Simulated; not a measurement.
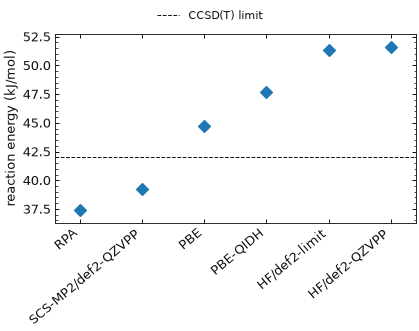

Electronic reaction energy of C₂H₅BrSi (CC[Si]Br) [singlet] + BBrF₂ (FB(F)Br) → C₂H₅FSi (CC[Si]F) [singlet] + BBr₂F (FB(Br)Br) (SMILES in brackets) at several levels (functionals in def2-TZVPP unless a basis is named), isolated molecules at PBE0-D4 triple-zeta geometries, minima by their frequencies, no zero-point or thermal terms. The line is frozen-core CCSD(T) at the basis limit (MP2 extrapolated from triple and quadruple zeta, plus CCSD(T) less MP2 in a smaller set). RPA and PBE-QIDH hold a correlation term that converges slowly with the basis, so part of the distance to the limit is basis error. No dispersion term is added to PBE-QIDH. The distance of SCS-MP2/def2-QZVPP to the limit includes basis error.

Q: What range do the values span, the line included?

A: From 37.5 kJ/mol (RPA) to 51.6 kJ/mol (HF/def2-QZVPP).

Q: Give the values.

A:
```csv
level,kJ/mol,less CCSD(T) limit
RPA,37.5,−4.6
SCS-MP2/def2-QZVPP,39.2,−2.8
PBE,44.7,2.7
PBE-QIDH,47.7,5.6
HF/def2-limit,51.4,9.3
HF/def2-QZVPP,51.6,9.6
CCSD(T) limit,42.0,0.0
```

Caveats: no scalar relativity up to krypton; outer-core shells are correlated without core-valence functions, which makes the correlated values less sure; one conformer of each flexible molecule.
